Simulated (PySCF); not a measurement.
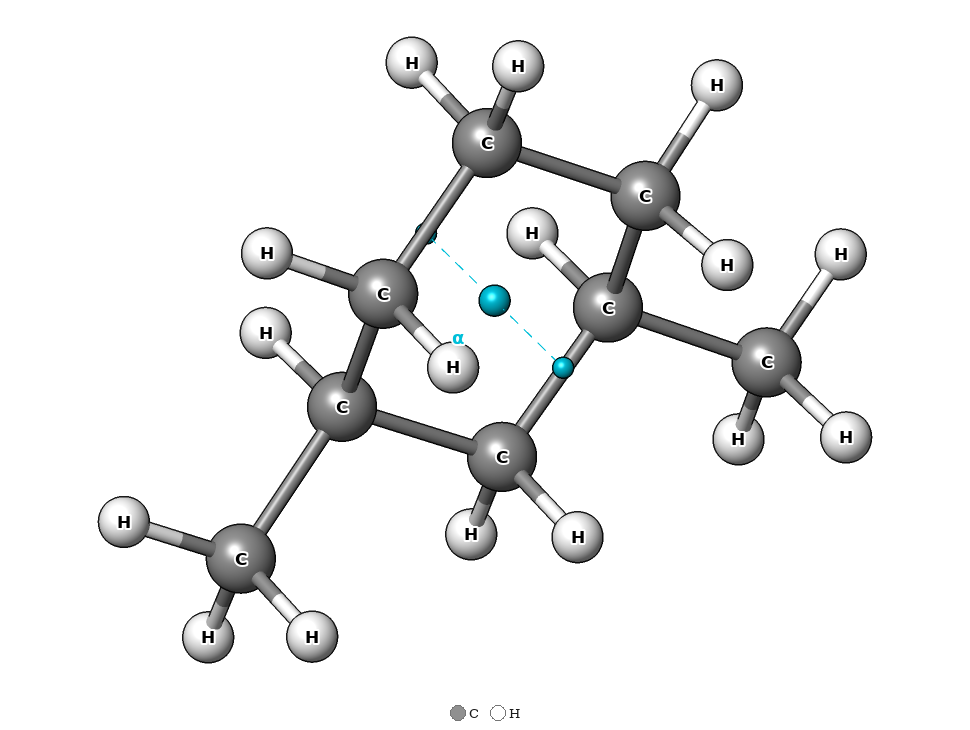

The small points mark where nucleus-independent chemical shifts (NICS) were computed: at the centre of each lettered ring and 1 Å above and below it. Computed geometry: PBE0-D3(BJ)/def2-SVP optimisation. No frequency run is at hand to confirm it as a minimum. Method: GIAO OPBE/pcSseg-1 NMR shielding, non-relativistic, gas phase (PySCF 2.14.0).

Give NICS(0), NICS(1) and the out-of-plane component NICS(1)zz for each ring (means of the two sides).

```json
{"ring": "α", "members": "C6", "NICS(0)": "−2.9", "NICS(1)": "−2.6", "NICS(1)zz": "2.4"}
```

Values in ppm.

**What do the values say about the ring currents?**

Ring α: weak, as in a non-aromatic ring. NICS is one index among several.

Run time: the OPBE/pcSseg-1 NMR shielding run behind this (24 atoms in its input) took 58 s (wall time) on one thread (processor not recorded).
